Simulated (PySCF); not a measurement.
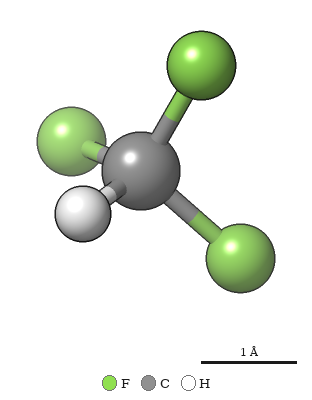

This is the input geometry for a relaxation of CHF3. A ball-and-stick model, seen at a tilt.

The start comes from MMFF94s. Its atoms were then displaced at random by about 0.03 Å.

These are results of PySCF, PBE0-D3(BJ)/def2-SVP geometry optimisation, gas phase, not measurements.

```xyz
5

F     1.1675   -0.6965   -0.3751
C    -0.0155   -0.0079    0.0650
F    -1.1352   -0.7078   -0.3611
F     0.0420    1.2297   -0.5200
H     0.0161    0.0721    1.1291
```

Q: Where does the relaxation end?

A: The largest moves after the best rigid fit, 0.079 Å, are those of F1 and F3. Largest moves by element: F 0.079 Å, C 0.039 Å, H 0.013 Å. Some distances before and after: F1–C2 1.438 → 1.328 Å, C2–F3 1.388 → 1.328 Å, C2–F4 1.370 → 1.327 Å, C2–H5 1.068 → 1.103 Å. Among the angles between lasting bonds that change: F1–C2–F4 105.5° → 108.7°, F3–C2–F4 111.0° → 108.7°. After 6 geometry steps the energy has fallen by 39.5 kJ/mol.

The structure at the end:

```xyz
5

F     1.0909   -0.6796   -0.3656
C     0.0150   -0.0176    0.0427
F    -1.0662   -0.6714   -0.3653
F     0.0197    1.1864   -0.5162
H     0.0154    0.0717    1.1423
```

The end point in the same view:

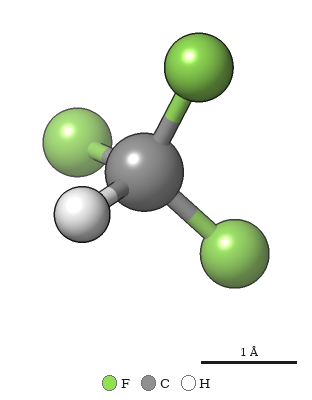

Cost: the PBE0-D3(BJ)/def2-SVP geometry optimisation behind this (5 atoms in its input) needed 5.8 s on one thread of Intel Xeon Platinum 8488C, with a peak memory of 0.28 GiB. The host was shared with other jobs.
